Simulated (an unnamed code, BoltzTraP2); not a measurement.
# ZnGeS2 (invented, CuAu-ordered zincblende type): deformation potentials from strained cells

What does a small strain do to the gap and valleys of ZnGeS2 (invented, CuAu-ordered zincblende type)? The cell was relaxed beforehand at this level; its volume lies 19.9 % over that of the starting entry.

Program: the unnamed code. Level of theory: DFT LDA, scalar-relativistic, plane waves, PAW. Results are calculated unless marked as measured.

## (1) The starting structure

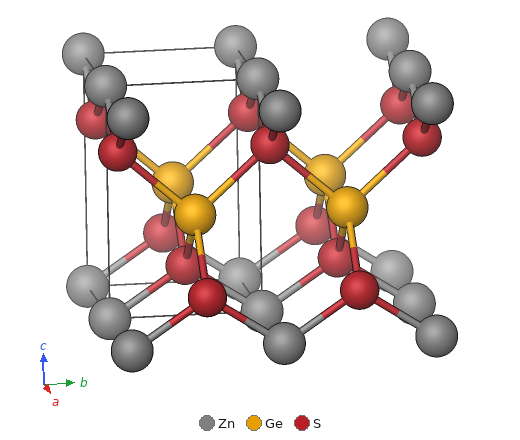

The cell as given, slightly off an axis (zinc grey, germanium orange, sulfur red). 2×2×1 cells are drawn. Some periodic images of atoms are drawn too.

## (2) Tight relaxation

The runs that follow take small differences, which need a base closer to rest than an ordinary relaxation gives.

input.yaml reads:

```yaml
crystal:
  lattice:
    - [3.8566229624, 0.0, 0.0]
    - [0.0, 3.8566229624, 0.0]
    - [0.0, 0.0, 5.9634933753]
  atoms:
    - { symbol: Zn, position: [0.0, 0.0, 0.0] }
    - { symbol: Ge, position: [0.5, 0.5, 0.5] }
    - { symbol: S, position: [0.0, 0.5, 0.2134815413] }
    - { symbol: S, position: [0.5, 0.0, 0.7865184587] }
kpoints:
  mp_grid: { grid: [10, 10, 6] }
hamiltonian:
  xc: lda
scf:
  occupations: { method: fixed }
output:
  forces: true
  stress: true
  eigenvalues: true
relax:
  adjacent_minimum: "off"
  f_tol: 0.001
  max_steps: 60
  cell: { stress_tol: 0.01 }
```

Command:

```bash
$ dft run input.yaml --threads 2 --pin off --max-ram 5120MiB --backend cpu --events-out ev --progress --plain --runs-dir out
```

Numbers of over 12 decimals in the logs are rounded to 6 here.

The log of the run:

```text
Engine: dft, x86_64-unknown-linux-gnu
Pseudopotentials: kind: paw
Pseudopotential: Zn, paw, valence charge 12, recommended cutoff 420 eV (normal), Zn.paw
Pseudopotential: Ge, paw, valence charge 14, recommended cutoff 420 eV (normal), Ge.paw
Pseudopotential: S, paw, valence charge 6, recommended cutoff 420 eV (normal), S.paw
Functional definition: SPW92
  exchange = slater_x
  correlation = pw_c
[...]
F+E_penalty+E_count = -9202.19901352 eV   max|allowed force component| = 1.767e-4 eV/Å   (the final SCF, on the basis selected at the relaxed cell)
  cell:  # Å, volume = 88.6723 Å³
    - [3.855867, 0.0, 0]
    - [0.0, 3.855867, 0.0]
    - [0, 0.0, 5.964086]
  atoms:
    - { symbol: Zn, position: [0, 0.0, 0] }
    - { symbol: Ge, position: [0.5, 0.5, 0.5] }
    - { symbol: S, position: [0, 0.5, 0.213450] }
    - { symbol: S, position: [0.5, 0.0, 0.786550] }
[key lines of the parts left out:]
SCF converged after 5 iterations
Free energy (F): -9202.199014 eV
Fermi energy:    6.304204 eV
P = ⅓ Tr σ = 0.0006 GPa (0.006 kbar)
```

It took 20 s on 2 threads of Intel Xeon 6975P-C (Granite Rapids), shared host; peak memory 0.5 GiB; 38 s of CPU time.

Little changed from the start: no atom moved by 0.005 Å and no cell edge by 0.1 %.

This step gave:

```
free energy                         : -9202.1990 eV
pressure                            : 6.06e-4 GPa
energy per atom                     : -2300.5498 eV
volume per atom                     : 22.17 Å³
VBM k                               : 0, 0, -0.5
CBM k                               : -0.5, -0.5, 0
gap on the ground-state mesh        : 0.3143 eV
direct gap on the ground-state mesh : 0.9351 eV
```

## (3) Effective masses

The curvature is taken from levels at small steps around each extremum, in 13 directions and at two step lengths.

input.yaml reads:

```yaml
crystal:
  lattice:
    - [3.8558673643, 0.0, 0.0]
    - [0.0, 3.8558673643, 0.0]
    - [0.0, 0.0, 5.9640862277]
  atoms:
    - { symbol: Zn, position: [0.0, 0.0, 0.0] }
    - { symbol: Ge, position: [0.5, 0.5, 0.5] }
    - { symbol: S, position: [0.0, 0.5, 0.2134495117] }
    - { symbol: S, position: [0.5, 0.0, 0.7865504883] }
kpoints:
  mp_grid: { grid: [10, 10, 6] }
hamiltonian:
  xc: lda
scf:
  occupations: { method: gaussian, width: 0.01 }
  n_extra_bands: 10
output:
  eigenvalues: true
  eigenstates:
    kpoints:
      - [-0.5, -0.5, 0.0]
      - [-0.495090557, -0.5, 0.0]
      - [-0.5, -0.495090557, 0.0]
      - [-0.5, -0.5, 0.00759371]
      - [-0.4965285, -0.4965285, 0.0]
      - [-0.4965285, -0.5034715, 0.0]
      - [-0.4965285, -0.5, 0.005369564]
      - [-0.4965285, -0.5, -0.005369564]
      [... 257 more points cut here ...]
checkpoint:
  read: start.run
  write: ck
  compress: false
  write_wavefunctions: false
  write_every: 100000
```

The log of the run:

```text
[...]
Crystal: 4 atoms, lattice volume = 88.672 Å³
Basis set: ecut = 420 eV, 1755 PW (Γ)
Bands: 29, of which v1, the nominal top of the filled ones, is band 19 counted from 1 (18 counted from 0)
Symmetry: 8 space group operations
[...]
k-points: 84 of 600 (time reversal used)
[...]
--- Band table (eV; the first three rows and the last of 84) ---
  k-point 0: bands = [... 15 lower, 4.0194, 4.0213, 4.6080, 4.6080, 7.4526, 8.2840, 8.6663, 8.6663, ... 6 higher]
  k-point 1: bands = [... 15 lower, 2.9618, 4.4323, 4.4323, 5.0355, 7.4953, 8.3833, 8.8901, 8.8901, ... 6 higher]
  k-point 2: bands = [... 15 lower, 3.0176, 4.0429, 4.0429, 5.8795, 7.4299, 8.6946, 9.2319, 9.3638, ... 6 higher]
  k-point 83: bands = [... 15 lower, 1.8692, 1.8692, 2.2744, 6.2426, 8.2341, 8.2341, 10.0537, 10.6473, ... 6 higher]
[key lines of the parts left out:]
SCF converged after 3 iterations
Free energy (F): -9202.199014 eV
Fermi energy:    6.461252 eV
```

It took 14 s on 2 threads; peak memory 0.63 GiB; 27 s of CPU time.

This step gave:

```yaml
gap: 0.3071 eV
least_direct_gap_at_the_extrema: 0.9351 eV
```

Principal masses from central differences at 0.008 and 0.03 1/Å; none where several bands meet, where no mass tensor could be fitted or where the gap at the point is too small for a parabola. Band extrema:

```tsv
band	point	k1	k2	k3	valleys in the zone	degeneracy	E - E_VBM (eV)	direct gap there (eV)	m1 (m_e)	m2 (m_e)	m3 (m_e)	DOS mass of one valley (m_e)	conductivity mass (m_e)	non-parabolicity (1/eV)
conduction	M	-0.5	-0.5	0	1	2	0.3071	1.641	-	-	-	-	-	-
conduction	R	0	-0.5	-0.5	2	1	0.5018	2.531	0.231	0.343	0.488	0.338	0.323	-
conduction	Z	0	0	-0.5	1	1	0.9279	0.9351	0.286	0.286	0.352	0.307	0.305	-
valence	(0.05,0.05,-0.5)	0.0537	0.0537	-0.5	4	1	0	1.123	0.239	0.924	2.4	0.81	0.528	-
valence	A	-0.5	-0.5	-0.5	1	1	-0.0688	1.992	0.282	0.976	0.976	0.645	0.536	-
```

The refined gap is 0.307 eV, 7 meV under the value on the ground-state mesh, which misses an extremum.

## (4) Strained cell: uniform, +0.5 %

Uniform scaling of the cell gives the volume potentials and the stiffness against it.

The cell differs from the one that the last finished run ended in (a 3.856 → 3.875 Å, b 3.856 → 3.875 Å, c 5.964 → 5.994 Å).

input.yaml reads:

```yaml
crystal:
  lattice:
    - [3.8751467012, 0.0, 0.0]
    - [0.0, 3.8751467012, 0.0]
    - [0.0, 0.0, 5.9939066588]
  atoms:
    - { symbol: Zn, position: [0.0, 0.0, 0.0] }
    - { symbol: Ge, position: [0.5, 0.5, 0.5] }
    - { symbol: S, position: [0.0, 0.5, 0.2134495117] }
    - { symbol: S, position: [0.5, 0.0, 0.7865504883] }
kpoints:
  mp_grid: { grid: [8, 8, 6] }
hamiltonian:
  xc: lda
scf:
  occupations: { method: gaussian, width: 0.01 }
  n_extra_bands: 8
output:
  forces: true
  stress: true
  eigenvalues: true
  eigenstates:
    kpoints:
      - [0.5, 0.5, 0.0]
      - [0.0, 0.5, 0.5]
      - [0.5, 0.0, 0.5]
      - [0.0, 0.0, 0.5]
      - [-0.053656823, -0.053656823, 0.5]
      - [-0.053656823, 0.053656823, 0.5]
  write_potential: true
  volumetric_format: npy
relax:
  adjacent_minimum: "off"
  f_tol: 0.002
  max_steps: 30
```

The log of the run:

```text
[...]
k-point 59: bands = [... 15 lower, 1.7617, 1.7617, 2.1599, 6.0322, 8.0446, 8.0446, 9.8606, 10.4641, ... 4 higher]
--- Relaxed structure (2 steps of the walk, 2 accepted, 0 SCFs on fresh bases) ---
  F+E_penalty+E_count = -9202.19503282 eV   max|allowed force component| = 8.342e-4 eV/Å
  atoms:
    - { symbol: Zn, position: [0, 0.0, 0.0] }
    - { symbol: Ge, position: [0.5, 0.5, 0.5] }
    - { symbol: S, position: [0, 0.5, 0.213408] }
    - { symbol: S, position: [0.5, 0.0, 0.786592] }
[key lines of the parts left out:]
SCF converged after 4 iterations
Free energy (F): -9202.195033 eV
Fermi energy:    6.277383 eV
P = ⅓ Tr σ = -0.9410 GPa (-9.410 kbar)
```

Elapsed: 11 s, on 2 threads; peak memory 0.48 GiB; 20 s of CPU time.

No atom moved by 0.005 Å in the relaxation.

From the run's Fermi level; bands 1 to 19 are filled. Levels at the listed points:

```tsv
k1	k2	k3	band 17 (eV)	band 18 (eV)	band 19 (eV)	band 20 (eV)	band 21 (eV)	band 22 (eV)
0.5	0.5	0	-4.177	-3.725	-1.477	0.1894	0.1894	2.285
0	0.5	0.5	-2.642	-2.428	-2.183	0.3466	2.554	2.973
0.5	0	0.5	-2.642	-2.428	-2.183	0.3466	2.554	2.973
0	0	0.5	-2.656	-2.656	-0.1892	0.7749	2.592	2.623
-0.0537	-0.0537	0.5	-2.785	-2.693	-0.1833	0.9658	2.589	2.745
-0.0537	0.0537	0.5	-2.785	-2.693	-0.1833	0.9658	2.589	2.745
```

The pressure is -0.94 GPa.

## (5) Strained cell: uniform, -0.5 %

The same strain reversed: the difference of the two runs gives the linear term.

The cell differs from the one that the last finished run ended in (a 3.875 → 3.837 Å, b 3.875 → 3.837 Å, c 5.994 → 5.934 Å).

input.yaml, as its differences from that of step 4:

```diff
@@ -2,5 +2,5 @@
   lattice:
-    - [3.8751467012, 0.0, 0.0]
-    - [0.0, 3.8751467012, 0.0]
-    - [0.0, 0.0, 5.9939066588]
+    - [3.8365880275, 0.0, 0.0]
+    - [0.0, 3.8365880275, 0.0]
+    - [0.0, 0.0, 5.9342657966]
   atoms:
```

The log of the run:

```text
[...]
Crystal: 4 atoms, lattice volume = 87.349 Å³
Basis set: ecut = 420 eV, 1739 PW (Γ)
Bands: 27, of which v1, the nominal top of the filled ones, is band 19 counted from 1 (18 counted from 0)
Symmetry: 8 space group operations
[...]
k-points: 60 of 384 (time reversal used)
[...]
k-point 59: bands = [... 15 lower, 1.9788, 1.9788, 2.3911, 6.4577, 8.4266, 8.4266, 10.2494, 10.8342, ... 4 higher]
--- Relaxed structure (2 steps of the walk, 2 accepted, 0 SCFs on fresh bases) ---
  F+E_penalty+E_count = -9202.19490958 eV   max|allowed force component| = 1.221e-3 eV/Å
  atoms:
    - { symbol: Zn, position: [0, 0.0, 0.0] }
    - { symbol: Ge, position: [0.5, 0.5, 0.500000] }
    - { symbol: S, position: [0, 0.5, 0.213504] }
    - { symbol: S, position: [0.5, 0.0, 0.786496] }
[key lines of the parts left out:]
SCF converged after 4 iterations
Free energy (F): -9202.194910 eV
Fermi energy:    6.648603 eV
P = ⅓ Tr σ = 1.0052 GPa (10.052 kbar)
```

Run time: 8.3 s. Hardware: 2 threads; peak memory 0.48 GiB.

No atom moved by 0.005 Å in the relaxation.

From the run's Fermi level; bands 1 to 19 are filled. Levels at the listed points:

```tsv
k1	k2	k3	band 17 (eV)	band 18 (eV)	band 19 (eV)	band 20 (eV)	band 21 (eV)	band 22 (eV)
0.5	0.5	0	-4.31	-3.844	-1.489	0.1242	0.1242	2.234
0	0.5	0.5	-2.723	-2.485	-2.173	0.3573	2.59	2.99
0.5	0	0.5	-2.723	-2.485	-2.173	0.3573	2.59	2.99
0	0	0.5	-2.727	-2.727	-0.1239	0.7799	2.548	2.679
-0.0537	-0.0537	0.5	-2.861	-2.764	-0.1153	0.9797	2.659	2.706
-0.0537	0.0537	0.5	-2.861	-2.764	-0.1153	0.9797	2.659	2.706
```

The pressure is 1.01 GPa.

## (6) Strained cell: along x, +0.5 %

A stretch along x gives the potentials and stresses for that axis.

The cell differs from the one that the last finished run ended in (a 3.837 → 3.875 Å, b 3.837 → 3.856 Å, c 5.934 → 5.964 Å).

input.yaml, as its differences from that of step 5:

```diff
@@ -2,5 +2,5 @@
   lattice:
-    - [3.8365880275, 0.0, 0.0]
-    - [0.0, 3.8365880275, 0.0]
-    - [0.0, 0.0, 5.9342657966]
+    - [3.8751467012, 0.0, 0.0]
+    - [0.0, 3.8558673643, 0.0]
+    - [0.0, 0.0, 5.9640862277]
   atoms:
```

The log of the run:

```text
[...]
Crystal: 4 atoms, lattice volume = 89.116 Å³
Basis set: ecut = 420 eV, 1763 PW (Γ)
Bands: 27, of which v1, the nominal top of the filled ones, is band 19 counted from 1 (18 counted from 0)
Symmetry: 4 space group operations
[...]
k-points: 100 of 384 (time reversal used)
[...]
--- Relaxed structure (5 steps of the walk, 5 accepted, 0 SCFs on fresh bases) ---
  F+E_penalty+E_count = -9202.19845566 eV   max|allowed force component| = 6.953e-4 eV/Å
  atoms:
    - { symbol: Zn, position: [0, 0, -0.000260667] }
    - { symbol: Ge, position: [0.500000, 0.500000, 0.499709] }
    - { symbol: S, position: [0, 0.500000, 0.213667] }
    - { symbol: S, position: [0.500000, 0, 0.786885] }
[key lines of the parts left out:]
SCF converged after 3 iterations
Free energy (F): -9202.198456 eV
Fermi energy:    6.397122 eV
P = ⅓ Tr σ = -0.2995 GPa (-2.995 kbar)
```

It took 25 s on 2 threads; peak memory 0.52 GiB; 48 s of CPU time.

No atom moved by 0.005 Å in the relaxation.

From the run's Fermi level; bands 1 to 19 are filled. Levels at the listed points:

```tsv
k1	k2	k3	band 17 (eV)	band 18 (eV)	band 19 (eV)	band 20 (eV)	band 21 (eV)	band 22 (eV)
0.5	0.5	0	-4.212	-3.757	-1.473	0.1683	0.1818	2.279
0	0.5	0.5	-2.687	-2.471	-2.185	0.3574	2.55	2.975
0.5	0	0.5	-2.664	-2.435	-2.162	0.3718	2.578	2.987
0	0	0.5	-2.705	-2.663	-0.1683	0.7756	2.563	2.648
-0.0537	-0.0537	0.5	-2.818	-2.716	-0.1605	0.9686	2.602	2.736
-0.0537	0.0537	0.5	-2.818	-2.716	-0.1605	0.9686	2.602	2.736
```

## (7) Strained cell: along x, -0.5 %

The opposite sign, so that central differences cancel the even orders.

The cell differs from the one that the last finished run ended in (a 3.875 → 3.837 Å).

input.yaml, as its differences from that of step 6:

```diff
@@ -2,3 +2,3 @@
   lattice:
-    - [3.8751467012, 0.0, 0.0]
+    - [3.8365880275, 0.0, 0.0]
     - [0.0, 3.8558673643, 0.0]
```

The log of the run:

```text
[...]
Crystal: 4 atoms, lattice volume = 88.229 Å³
Basis set: ecut = 420 eV, 1739 PW (Γ)
Bands: 27, of which v1, the nominal top of the filled ones, is band 19 counted from 1 (18 counted from 0)
Symmetry: 4 space group operations
[...]
k-points: 100 of 384 (time reversal used)
[...]
k-point 99: bands = [... 15 lower, 1.9016, 1.9119, 2.3108, 6.3013, 8.2731, 8.2968, 10.1059, 10.6892, ... 4 higher]
--- Relaxed structure (5 steps of the walk, 5 accepted, 0 SCFs on fresh bases) ---
  F+E_penalty+E_count = -9202.19844571 eV   max|allowed force component| = 7.950e-4 eV/Å
  atoms:
    - { symbol: Zn, position: [0.0, 0.0, 0.00028112] }
    - { symbol: Ge, position: [0.5, 0.5, 0.500304] }
    - { symbol: S, position: [0.0, 0.5, 0.213225] }
    - { symbol: S, position: [0.5, 0.0, 0.786190] }
[key lines of the parts left out:]
SCF converged after 2 iterations
Free energy (F): -9202.198446 eV
Fermi energy:    6.518521 eV
P = ⅓ Tr σ = 0.3065 GPa (3.065 kbar)
```

Run time: 25 s. Hardware: 2 threads; peak memory 0.54 GiB; 49 s of CPU time.

No atom moved by 0.005 Å in the relaxation.

From the run's Fermi level; bands 1 to 19 are filled. Levels at the listed points:

```tsv
k1	k2	k3	band 17 (eV)	band 18 (eV)	band 19 (eV)	band 20 (eV)	band 21 (eV)	band 22 (eV)
0.5	0.5	0	-4.256	-3.805	-1.485	0.1396	0.1539	2.249
0	0.5	0.5	-2.67	-2.434	-2.166	0.3538	2.602	2.998
0.5	0	0.5	-2.693	-2.471	-2.189	0.3389	2.574	2.982
0	0	0.5	-2.712	-2.669	-0.1396	0.7892	2.561	2.685
-0.0537	-0.0537	0.5	-2.827	-2.726	-0.1327	0.9867	2.638	2.736
-0.0537	0.0537	0.5	-2.827	-2.726	-0.1327	0.9867	2.638	2.736
```

## (8) Strained cell: along z, +0.5 %

A stretch along z gives the potentials and stresses for that axis.

The cell differs from the one that the last finished run ended in (a 3.837 → 3.856 Å, c 5.964 → 5.994 Å).

input.yaml, as its differences from that of step 7:

```diff
@@ -2,5 +2,5 @@
   lattice:
-    - [3.8365880275, 0.0, 0.0]
+    - [3.8558673643, 0.0, 0.0]
     - [0.0, 3.8558673643, 0.0]
-    - [0.0, 0.0, 5.9640862277]
+    - [0.0, 0.0, 5.9939066588]
   atoms:
```

The log of the run:

```text
[...]
Crystal: 4 atoms, lattice volume = 89.116 Å³
Basis set: ecut = 420 eV, 1757 PW (Γ)
Bands: 27, of which v1, the nominal top of the filled ones, is band 19 counted from 1 (18 counted from 0)
Symmetry: 8 space group operations
[...]
k-points: 60 of 384 (time reversal used)
[...]
k-point 59: bands = [... 15 lower, 1.8355, 1.8355, 2.2318, 6.1468, 8.1444, 8.1444, 9.9629, 10.5597, ... 4 higher]
--- Relaxed structure (2 steps of the walk, 2 accepted, 0 SCFs on fresh bases) ---
  F+E_penalty+E_count = -9202.19832476 eV   max|allowed force component| = 1.027e-3 eV/Å
  atoms:
    - { symbol: Zn, position: [0, 0.0, 0] }
    - { symbol: Ge, position: [0.5, 0.5, 0.5] }
    - { symbol: S, position: [0, 0.5, 0.213500] }
    - { symbol: S, position: [0.5, 0.0, 0.786500] }
[key lines of the parts left out:]
SCF converged after 4 iterations
Free energy (F): -9202.198325 eV
Fermi energy:    6.397237 eV
P = ⅓ Tr σ = -0.3624 GPa (-3.624 kbar)
```

Wall time 8.9 s (2 threads); peak memory 0.49 GiB.

From the run's Fermi level; bands 1 to 19 are filled. Levels at the listed points:

```tsv
k1	k2	k3	band 17 (eV)	band 18 (eV)	band 19 (eV)	band 20 (eV)	band 21 (eV)	band 22 (eV)
0.5	0.5	0	-4.221	-3.772	-1.49	0.1614	0.1614	2.257
0	0.5	0.5	-2.647	-2.428	-2.188	0.3284	2.578	2.982
0.5	0	0.5	-2.647	-2.428	-2.188	0.3284	2.578	2.982
0	0	0.5	-2.662	-2.662	-0.1612	0.789	2.586	2.666
-0.0537	-0.0537	0.5	-2.793	-2.703	-0.1562	0.9844	2.627	2.743
-0.0537	0.0537	0.5	-2.793	-2.703	-0.1562	0.9844	2.627	2.743
```

(Continued in part 2 of 2.)

[Launcher and loader lines and one remark on files are left out of these logs.]

[Logs are printed without paths, hosts, clocks, repeated set-up lines and the standing remarks that a program may print on its own settings, such as how far it seeks lower states.]

[Hosts, paths, dates, database ids (printed as entryN), source tags and the programs' standing remarks are cut or masked in the printed files.]
